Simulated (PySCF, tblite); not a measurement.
# CHN: changes of charge

What do calculations give for the changes of charge of CHN (`[C-]#[NH+]`)?

Programs: tblite 0.8.0 and PySCF 2.14.0, with routines of our own; each step states its level. All values are computed. Atoms count from 0.

## Step 1: The starting structure

3 atoms, charge 0, multiplicity 1; geometry from: start built from the parent or by distance geometry.

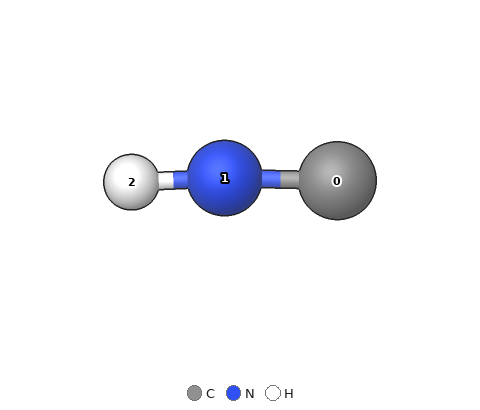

The starting geometry (carbon grey, nitrogen blue, hydrogen white).

## Step 2: Optimising the geometry with GFN2-xTB

The job: settings as JSON, then the geometry in Å.

```
{"job": {"kind": "relax", "xc": "GFN2-xTB", "basis": "xTB"}, "charge": 0, "multiplicity": 1}
C      1.110800     0.284300    -0.005300
N     -0.063800     0.108600    -0.023000
H     -1.024000    -0.087600     0.003200
```

Launch:

```sh
> OMP_NUM_THREADS=1 python redox_run.py task.json out
```

This one command runs all jobs of the session in turn.

Standard output:

```text
step      E/eV     max force
  0    -148.85066    3.778
  1    -148.54849   11.476
  2    -148.90097    0.697
  3    -148.90331    0.178
  4    -148.90379    0.102
  5    -148.90410    0.133
  6    -148.90480    0.174
  7    -148.90502    0.084
  8    -148.90505    0.019
  9    -148.90506    0.001
```

Along the way: (the energy doesn't fall at every step)

```
step  energy from step 0 (eV)  largest force (eV/Å)
   0                   0.0000                3.7783
   1                   0.3022               11.4757
   2                  -0.0503                0.6972
   3                  -0.0526                0.1783
   4                  -0.0531                0.1022
   5                  -0.0534                0.1328
   6                  -0.0541                0.1736
   7                  -0.0544                0.0844
   8                  -0.0544                0.0191
   9                  -0.0544                0.0010
```

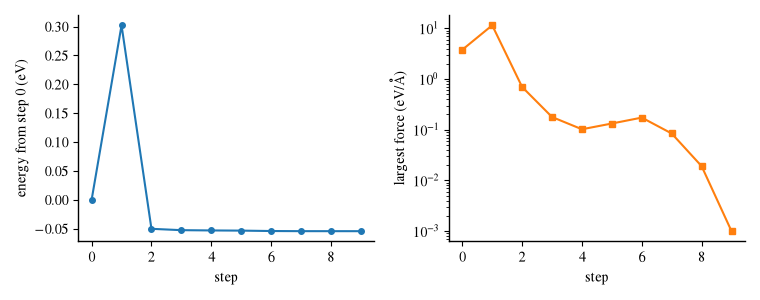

Energy and largest force along the relaxation.

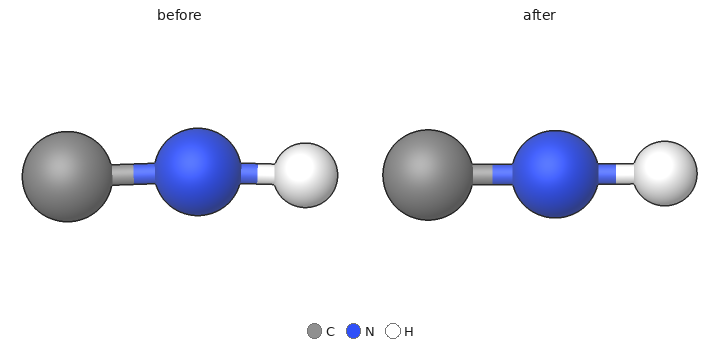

Before and after, at one scale.

Distances of close pairs at the start and the end, largest changes first:

```
 bond  before (Å)  after (Å)  change (Å)
C0–N1       1.188      1.158      -0.029
N1–H2       0.980      0.998      +0.017
```

The final coordinates are the input of the step that follows.

## Step 3: Infrared spectrum with GFN2-xTB

The job: settings as JSON, then the geometry in Å.

```
{"job": {"kind": "ir", "xc": "GFN2-xTB", "basis": "xTB"}, "charge": 0, "multiplicity": 1}
C      1.096128     0.290990    -0.012377
N     -0.045161     0.092523    -0.008118
H     -1.028006    -0.078183    -0.004611
```

Standard output:

```text
mode    cm-1     km/mol
  1     595.0    128.05
  2     595.1    128.06
  3    2181.4      1.69
  4    3544.2      0.30
ZPE 41.365  H(298)-E 50.896  G(298)-E -9.593 kJ/mol  S 202.88 J/(mol K)
```

The strongest bands and the atoms that carry them (share of the mass-weighted mode):

```
cm⁻¹  km/mol             atoms
 595   128.1  H2 76 %, N1 19 %
 595   128.1  H2 76 %, N1 19 %
2181     1.7  C0 55 %, N1 39 %
3544     0.3           H2 91 %
```

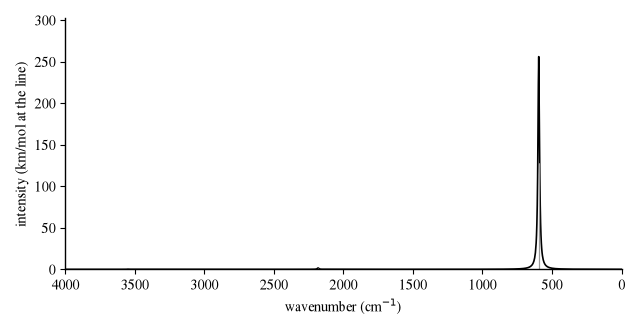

The infrared spectrum from these modes, unscaled. Lines are broadened to a width of 14 cm⁻¹ (Lorentzian).

## Step 4: Geometry optimisation at PBE0-D3(BJ)/ma-def2-SVP

The job: settings as JSON, then the geometry in Å.

```
{"job": {"xc": "PBE0", "basis": "ma-def2-SVP", "d3": "d3bj", "grid": 1, "kind": "geom"}, "charge": 0, "multiplicity": 1}
C      1.096128     0.290990    -0.012377
N     -0.045161     0.092523    -0.008118
H     -1.028006    -0.078183    -0.004611
```

Standard output:

```text
step   0  E = -93.21988177  max force = 0.031307
step   1  E = -93.22032089  max force = 0.000365
step   2  E = -93.22032098  max force = 0.000060
optimisation converged
```

It took 0.99 s on 1 thread of Arm Neoverse V1, shared host.

The steps of the relaxation:

```
step  energy from step 0 (eV)  largest force component (eV/Å)
   0                   0.0000                          1.6099
   1                  -0.0119                          0.0188
   2                  -0.0120                          0.0031
```

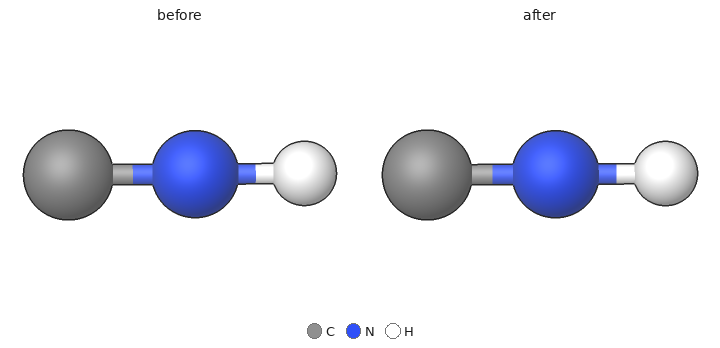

Before and after, at one scale.

Close pairs (by a distance rule), those that changed most:

```
 bond  before (Å)  after (Å)  change (Å)
C0–N1       1.158      1.172      +0.014
N1–H2       0.998      1.004      +0.007
```

The end geometry stands in the next job.

```
                         at the end point           value
  point group (found at 0.08 Å tolerance)           Cinfv
rotational constants (GHz, main isotopes)  45.147, 45.147
                        dipole moment (D)            3.12
```

## Step 5: Harmonic vibrations (CHN): PBE0-D3(BJ)/ma-def2-SVP

The job: settings as JSON, then the geometry in Å.

```
{"job": {"xc": "PBE0", "basis": "ma-def2-SVP", "d3": "d3bj", "grid": 2, "kind": "hessian"}, "charge": 0, "multiplicity": 1}
C      1.108121     0.293007    -0.014298
N     -0.046790     0.093090    -0.009878
H     -1.036266    -0.078371    -0.006157
```

Standard output:

```text
coarse grid: 2768 points
cycle   1  E = -93.2019904785  dE =  1.191e-01  |g| = 1.775e-01  |ddm| = 1.910e+00
cycle   2  E = -93.2062453898  dE = -4.255e-03  |g| = 1.158e-01  |ddm| = 3.271e-01
cycle   3  E = -93.2095670479  dE = -3.322e-03  |g| = 3.878e-02  |ddm| = 1.520e-01
cycle   4  E = -93.2098101124  dE = -2.431e-04  |g| = 2.376e-02  |ddm| = 4.484e-02
cycle   5  E = -93.2099326492  dE = -1.225e-04  |g| = 7.321e-04  |ddm| = 1.479e-02
cycle   6  E = -93.2099328215  dE = -1.723e-07  |g| = 8.454e-05  |ddm| = 1.415e-03
final grid: 27576 points
cycle   7  E = -93.2203279911  dE = -5.417e-06  |g| = 2.421e-03  |ddm| = 9.469e-03
cycle   8  E = -93.2203285340  dE = -5.429e-07  |g| = 2.102e-03  |ddm| = 4.980e-03
cycle   9  E = -93.2203296077  dE = -1.074e-06  |g| = 3.813e-04  |ddm| = 1.990e-03
cycle  10  E = -93.2203296395  dE = -3.178e-08  |g| = 1.152e-04  |ddm| = 3.745e-04
cycle  11  E = -93.2203296423  dE = -2.875e-09  |g| = 5.666e-06  |ddm| = 6.936e-05
cycle  12  E = -93.2203296424  dE = -6.906e-12  |g| = 5.590e-07  |ddm| = 7.399e-06
converged SCF energy = -93.2203296424

mode    cm-1
  1     568.3
  2     568.3
  3    2142.7
  4    3835.3
ZPE 42.555  H(298)-E 52.168  G(298)-E -8.499 kJ/mol  S 203.48 J/(mol K)
```

It took 2.9 s on 1 thread of Arm Neoverse V1, shared host.

Zero-point energy 42.55 kJ/mol (xTB gave 41.37).

## Step 6: Single point (CHN): B3LYP-D3(BJ)/ma-def2-TZVP

Geometry: PBE0-D3(BJ)/ma-def2-SVP.

The job: settings as JSON, then the geometry in Å.

```
{"job": {"kind": "sp", "xc": "B3LYP", "basis": "ma-def2-TZVP", "d3": "d3bj", "grid": 2}, "charge": 0, "multiplicity": 1}
C      1.108121     0.293007    -0.014298
N     -0.046790     0.093090    -0.009878
H     -1.036266    -0.078371    -0.006157
```

Standard output:

```text
coarse grid: 2768 points
cycle   1  E = -93.4332491484  dE =  1.306e-01  |g| = 2.316e-01  |ddm| = 1.345e+00
cycle   2  E = -93.4366936062  dE = -3.444e-03  |g| = 1.942e-01  |ddm| = 3.206e-01
cycle   3  E = -93.4454126560  dE = -8.719e-03  |g| = 1.894e-02  |ddm| = 1.414e-01
cycle   4  E = -93.4454577347  dE = -4.508e-05  |g| = 1.288e-02  |ddm| = 1.477e-02
cycle   5  E = -93.4454924855  dE = -3.475e-05  |g| = 2.888e-03  |ddm| = 7.099e-03
cycle   6  E = -93.4454942562  dE = -1.771e-06  |g| = 1.313e-04  |ddm| = 1.948e-03
final grid: 27576 points
cycle   7  E = -93.4433112295  dE = -9.146e-06  |g| = 2.184e-03  |ddm| = 2.575e-02
cycle   8  E = -93.4433112498  dE = -2.035e-08  |g| = 2.134e-03  |ddm| = 2.535e-03
cycle   9  E = -93.4433120903  dE = -8.405e-07  |g| = 7.026e-04  |ddm| = 1.232e-03
cycle  10  E = -93.4433121887  dE = -9.835e-08  |g| = 1.927e-04  |ddm| = 4.456e-04
cycle  11  E = -93.4433121974  dE = -8.773e-09  |g| = 8.405e-06  |ddm| = 1.054e-04
converged SCF energy = -93.4433121974
```

It took 0.53 s on 1 thread of Arm Neoverse V1, shared host.

## Step 7: Single point (CHN+ (doublet)): B3LYP-D3(BJ)/ma-def2-TZVP

Geometry: PBE0-D3(BJ)/ma-def2-SVP, that of another charge or spin state.

The job: settings as JSON, then the geometry in Å.

```
{"job": {"kind": "sp", "xc": "B3LYP", "basis": "ma-def2-TZVP", "d3": "d3bj", "grid": 2}, "charge": 1, "multiplicity": 2}
C      1.108121     0.293007    -0.014298
N     -0.046790     0.093090    -0.009878
H     -1.036266    -0.078371    -0.006157
```

Standard output:

```text
final grid: 27576 points
cycle   1  E = -92.7721602808  dE =  1.431e-01  |g| = 7.026e-01  |ddm| = 5.924e-01
cycle   2  E = -92.2087242855  dE =  5.634e-01  |g| = 1.287e+00  |ddm| = 9.014e-01
cycle   3  E = -92.9881269310  dE = -7.794e-01  |g| = 9.813e-02  |ddm| = 5.951e-01
cycle   4  E = -92.9925179295  dE = -4.391e-03  |g| = 3.054e-02  |ddm| = 8.710e-02
cycle   5  E = -92.9930413859  dE = -5.235e-04  |g| = 7.572e-03  |ddm| = 1.837e-02
cycle   6  E = -92.9931083750  dE = -6.699e-05  |g| = 2.796e-03  |ddm| = 7.137e-03
cycle   7  E = -92.9931458464  dE = -3.747e-05  |g| = 6.471e-04  |ddm| = 9.923e-03
cycle   8  E = -92.9931477251  dE = -1.879e-06  |g| = 1.436e-04  |ddm| = 2.746e-03
cycle   9  E = -92.9931477345  dE = -9.347e-09  |g| = 1.373e-05  |ddm| = 7.632e-05
converged SCF energy = -92.9931477345
```

Run time: 0.98 s. Hardware: 1 thread of Arm Neoverse V1, shared host.

## Step 8: Geometry optimisation with GFN2-xTB

This step treats CHN+ (doublet), labelled `[C]#[NH+]` (the label fixes atoms and charge, not where charge and spin sit).

The job: settings as JSON, then the geometry in Å.

```
{"job": {"kind": "relax", "xc": "GFN2-xTB", "basis": "xTB"}, "charge": 1, "multiplicity": 2}
C      1.124400     0.286900    -0.019600
N     -0.057500     0.101700    -0.032900
H     -1.018800    -0.086000    -0.003000
```

Standard output:

```text
step      E/eV     max force
  0    -131.78481    9.536
  1    -128.85025   45.888
  2    -132.05063    3.741
  3    -132.09459    1.888
  4    -132.10868    0.295
  5    -132.10904    0.083
  6    -132.10924    0.088
  7    -132.10950    0.135
  8    -132.10973    0.118
  9    -132.10982    0.045
 10    -132.10983    0.005
```

Step by step: (the energy doesn't fall at every step)

```
step  energy from step 0 (eV)  largest force (eV/Å)
   0                   0.0000                9.5358
   1                   2.9346               45.8880
   2                  -0.2658                3.7408
   3                  -0.3098                1.8877
   4                  -0.3239                0.2954
   5                  -0.3242                0.0830
   6                  -0.3244                0.0879
   7                  -0.3247                0.1355
   8                  -0.3249                0.1179
   9                  -0.3250                0.0447
  10                  -0.3250                0.0055
```

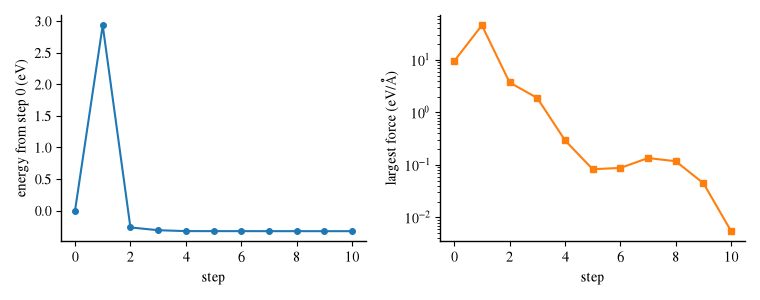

Energy and force, step by step.

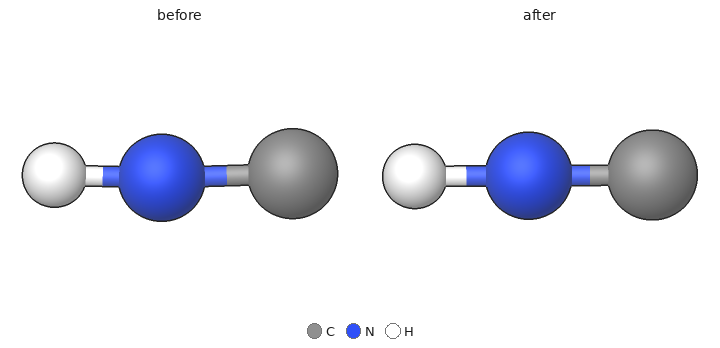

Before and after, at one scale.

Distances of close pairs at the start and the end, largest changes first:

```
 bond  before (Å)  after (Å)  change (Å)
C0–N1       1.196      1.130      -0.066
N1–H2       0.980      1.041      +0.061
```

The next job starts from the end point, and lists it.

## Step 9: Vibrational analysis with GFN2-xTB

The job: settings as JSON, then the geometry in Å.

```
{"job": {"kind": "ir", "xc": "GFN2-xTB", "basis": "xTB"}, "charge": 1, "multiplicity": 2}
C      1.099881     0.289587    -0.027025
N     -0.013294     0.095631    -0.018084
H     -1.038560    -0.082567    -0.010331
```

Standard output:

```text
mode    cm-1     km/mol
  1     584.6    189.57
  2     584.7    189.60
  3    2338.4      9.55
  4    3030.1    673.24
ZPE 39.104  H(298)-E 48.666  G(298)-E -15.230 kJ/mol  S 214.31 J/(mol K)
```

The strongest bands and the atoms that carry them (share of the mass-weighted mode):

```
cm⁻¹  km/mol                      atoms
 585   189.6           H2 75 %, N1 20 %
 585   189.6           H2 75 %, N1 20 %
2338     9.6  C0 53 %, N1 32 %, H2 15 %
3030   673.2           H2 81 %, N1 16 %
```

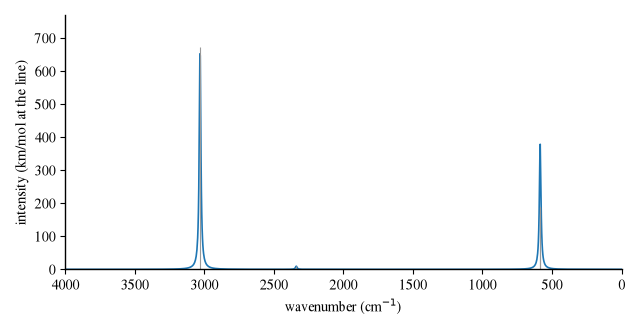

The infrared spectrum from these modes, unscaled. Lines are broadened to a width of 14 cm⁻¹ (Lorentzian).

## Step 10: Optimising the geometry at PBE0-D3(BJ)/ma-def2-SVP

This step treats CHN+ (doublet), labelled `[C]#[NH+]` (the label fixes atoms and charge, not where charge and spin sit).

The job: settings as JSON, then the geometry in Å.

```
{"job": {"xc": "PBE0", "basis": "ma-def2-SVP", "d3": "d3bj", "grid": 1, "kind": "geom"}, "charge": 1, "multiplicity": 2}
C      1.099881     0.289587    -0.027025
N     -0.013294     0.095631    -0.018084
H     -1.038560    -0.082567    -0.010331
```

Standard output:

```text
step   0  E = -92.78209982  max force = 0.035172
step   1  E = -92.78240914  max force = 0.006632
step   2  E = -92.78242382  max force = 0.000770
step   3  E = -92.78232756  max force = 0.006878
step   4  E = -92.78238453  max force = 0.005123
step   5  E = -92.78243026  max force = 0.000775
step   6  E = -92.78243340  max force = 0.000358
optimisation converged
```

Wall time 2.8 s (1 thread of Arm Neoverse V1, shared host).

Along the way: (the energy doesn't fall at every step)

```
step  energy from step 0 (eV)  largest force component (eV/Å)
   0                   0.0000                          1.8086
   1                  -0.0084                          0.3410
   2                  -0.0088                          0.0396
   3                  -0.0062                          0.3537
   4                  -0.0077                          0.2634
   5                  -0.0090                          0.0399
   6                  -0.0091                          0.0184
```

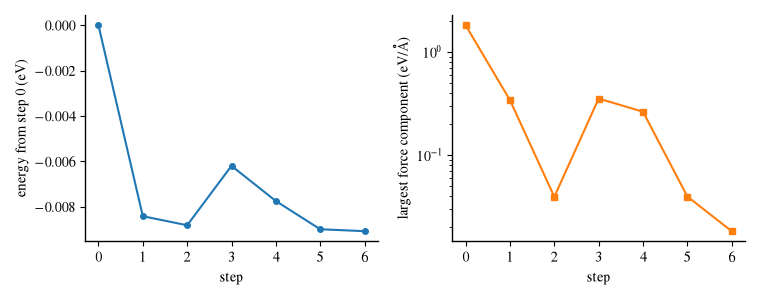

Energy and force, step by step.

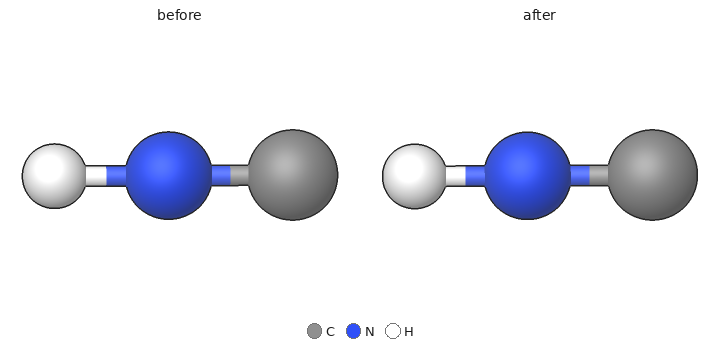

The geometry before (left) and after (right).

Distances of close pairs at the start and the end, largest changes first:

```
 bond  before (Å)  after (Å)  change (Å)
N1–H2       1.041      1.028      -0.013
C0–N1       1.130      1.139      +0.009
```

The end geometry stands in the next job.

```
                         at the end point           value
  point group (found at 0.08 Å tolerance)           Cinfv
rotational constants (GHz, main isotopes)  47.136, 47.136
                                     ⟨S²⟩           0.787
```

## Step 11: Harmonic vibrations (CHN+ (doublet), [C]#[NH+]): PBE0-D3(BJ)/ma-def2-SVP

The job: settings as JSON, then the geometry in Å.

```
{"job": {"xc": "PBE0", "basis": "ma-def2-SVP", "d3": "d3bj", "grid": 2, "kind": "hessian"}, "charge": 1, "multiplicity": 2}
C      1.103705     0.274768    -0.015794
N     -0.020801     0.094799    -0.019212
H     -1.035723    -0.067026    -0.021301
```

Standard output:

```text
coarse grid: 2768 points
cycle   1  E = -92.7225441030  dE =  6.463e-01  |g| = 2.577e-01  |ddm| = 1.429e+00
cycle   2  E = -92.6860603235  dE =  3.648e-02  |g| = 4.316e-01  |ddm| = 6.006e-01
cycle   3  E = -92.7669539361  dE = -8.089e-02  |g| = 1.063e-01  |ddm| = 3.346e-01
cycle   4  E = -92.7719249707  dE = -4.971e-03  |g| = 1.578e-02  |ddm| = 7.463e-02
cycle   5  E = -92.7723125466  dE = -3.876e-04  |g| = 8.069e-03  |ddm| = 2.489e-02
cycle   6  E = -92.7725133795  dE = -2.008e-04  |g| = 4.509e-03  |ddm| = 2.051e-02
cycle   7  E = -92.7726074310  dE = -9.405e-05  |g| = 5.347e-04  |ddm| = 2.454e-02
cycle   8  E = -92.7726082784  dE = -8.474e-07  |g| = 9.836e-05  |ddm| = 2.422e-03
final grid: 27576 points
cycle   9  E = -92.7824346297  dE = -5.449e-06  |g| = 1.561e-03  |ddm| = 5.086e-03
cycle  10  E = -92.7824330328  dE =  1.597e-06  |g| = 2.549e-03  |ddm| = 2.435e-03
cycle  11  E = -92.7824356017  dE = -2.569e-06  |g| = 5.162e-04  |ddm| = 1.713e-03
cycle  12  E = -92.7824357461  dE = -1.444e-07  |g| = 6.240e-05  |ddm| = 4.605e-04
cycle  13  E = -92.7824357553  dE = -9.228e-09  |g| = 3.708e-05  |ddm| = 1.229e-04
cycle  14  E = -92.7824357615  dE = -6.152e-09  |g| = 9.099e-06  |ddm| = 1.747e-04
cycle  15  E = -92.7824357618  dE = -3.283e-10  |g| = 1.195e-06  |ddm| = 4.719e-05
cycle  16  E = -92.7824357618  dE = -1.975e-12  |g| = 3.023e-07  |ddm| = 2.554e-06
converged SCF energy = -92.7824357618

mode    cm-1
  1     700.8
  2     700.8
  3    2347.7
  4    3585.4
ZPE 43.872  H(298)-E 53.138  G(298)-E -10.352 kJ/mol  S 212.95 J/(mol K)
```

Run time: 5.5 s. Hardware: 1 thread of Arm Neoverse V1, shared host.

Zero-point energy 43.87 kJ/mol (xTB gave 39.10).

## Step 12: Single point (CHN): B3LYP-D3(BJ)/ma-def2-TZVP

Geometry: PBE0-D3(BJ)/ma-def2-SVP, that of another charge or spin state.

The job: settings as JSON, then the geometry in Å.

```
{"job": {"kind": "sp", "xc": "B3LYP", "basis": "ma-def2-TZVP", "d3": "d3bj", "grid": 2}, "charge": 0, "multiplicity": 1}
C      1.103705     0.274768    -0.015794
N     -0.020801     0.094799    -0.019212
H     -1.035723    -0.067026    -0.021301
```

Standard output:

```text
coarse grid: 2768 points
cycle   1  E = -93.4265615688  dE =  1.833e-01  |g| = 2.665e-01  |ddm| = 1.366e+00
cycle   2  E = -93.4290571901  dE = -2.496e-03  |g| = 2.380e-01  |ddm| = 3.881e-01
cycle   3  E = -93.4429702195  dE = -1.391e-02  |g| = 4.835e-02  |ddm| = 1.970e-01
cycle   4  E = -93.4432199855  dE = -2.498e-04  |g| = 3.516e-02  |ddm| = 3.794e-02
cycle   5  E = -93.4434744888  dE = -2.545e-04  |g| = 1.808e-03  |ddm| = 1.610e-02
cycle   6  E = -93.4434752363  dE = -7.475e-07  |g| = 1.310e-04  |ddm| = 1.209e-03
final grid: 27576 points
cycle   7  E = -93.4412774078  dE = -1.054e-05  |g| = 2.016e-03  |ddm| = 2.383e-02
cycle   8  E = -93.4412775915  dE = -1.837e-07  |g| = 1.707e-03  |ddm| = 2.503e-03
cycle   9  E = -93.4412782591  dE = -6.676e-07  |g| = 2.362e-04  |ddm| = 1.219e-03
cycle  10  E = -93.4412782605  dE = -1.421e-09  |g| = 2.027e-04  |ddm| = 1.947e-04
cycle  11  E = -93.4412782695  dE = -8.960e-09  |g| = 1.868e-05  |ddm| = 1.061e-04
converged SCF energy = -93.4412782695
```

It took 0.51 s on 1 thread of Arm Neoverse V1, shared host.

## Step 13: Single point (CHN+ (doublet), [C]#[NH+]): B3LYP-D3(BJ)/ma-def2-TZVP

Geometry: PBE0-D3(BJ)/ma-def2-SVP.

The job: settings as JSON, then the geometry in Å.

```
{"job": {"kind": "sp", "xc": "B3LYP", "basis": "ma-def2-TZVP", "d3": "d3bj", "grid": 2}, "charge": 1, "multiplicity": 2}
C      1.103705     0.274768    -0.015794
N     -0.020801     0.094799    -0.019212
H     -1.035723    -0.067026    -0.021301
```

Standard output:

```text
final grid: 27576 points
cycle   1  E = -92.8070293838  dE =  1.122e-01  |g| = 6.537e-01  |ddm| = 5.808e-01
cycle   2  E = -92.3521370447  dE =  4.549e-01  |g| = 1.180e+00  |ddm| = 8.344e-01
cycle   3  E = -92.9930786402  dE = -6.409e-01  |g| = 9.097e-02  |ddm| = 5.438e-01
cycle   4  E = -92.9967312292  dE = -3.653e-03  |g| = 2.589e-02  |ddm| = 7.678e-02
cycle   5  E = -92.9970955126  dE = -3.643e-04  |g| = 6.165e-03  |ddm| = 1.594e-02
cycle   6  E = -92.9971414477  dE = -4.594e-05  |g| = 2.302e-03  |ddm| = 6.033e-03
cycle   7  E = -92.9971640227  dE = -2.258e-05  |g| = 4.442e-04  |ddm| = 7.598e-03
cycle   8  E = -92.9971647574  dE = -7.347e-07  |g| = 8.772e-05  |ddm| = 1.618e-03
cycle   9  E = -92.9971647610  dE = -3.622e-09  |g| = 7.270e-06  |ddm| = 5.197e-05
converged SCF energy = -92.9971647610
```

Run time: 1 s. Hardware: 1 thread of Arm Neoverse V1, shared host.

(Part 1 of 4 ends here.)
